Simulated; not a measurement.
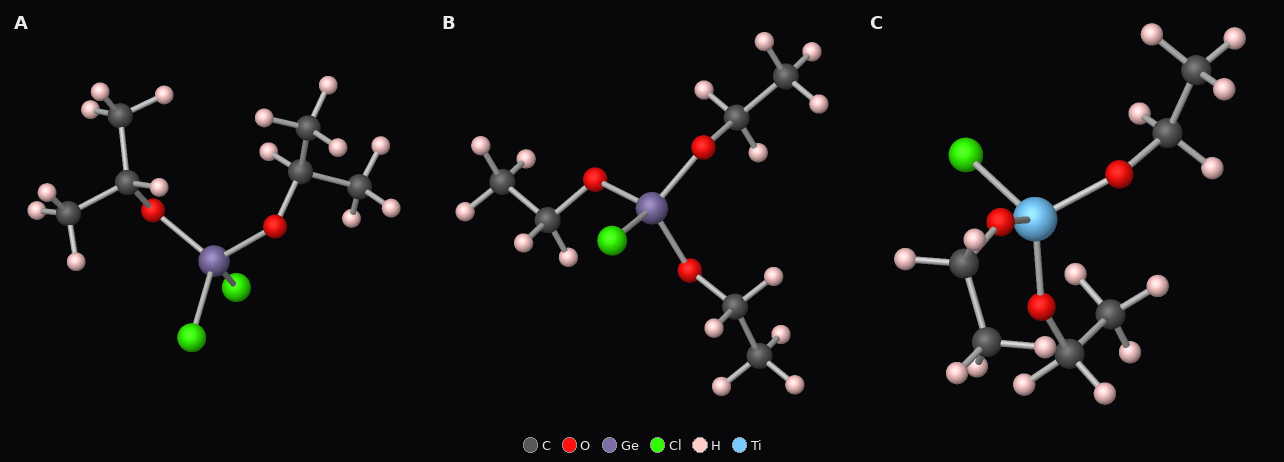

Figure made from data computed with an electronic-structure code.

**Match each picture to its SMILES.**
(1) CC(C)[O][Ge]([Cl])([Cl])[O]C(C)C
(2) CC[O][Ge]([Cl])([O]CC)[O]CC
(3) CC[O][Ti]([Cl])([O]CC)[O]CC

A is (1), B is (2), C is (3).

Cost: 3 timed runs behind this (inputs of 25 to 26 atoms) took 7 to 41 s of wall time each, on one NVIDIA H100 GPU, with 11 threads of AMD EPYC 7R13. The hosts were shared, so the times are rough. The program was a development build.
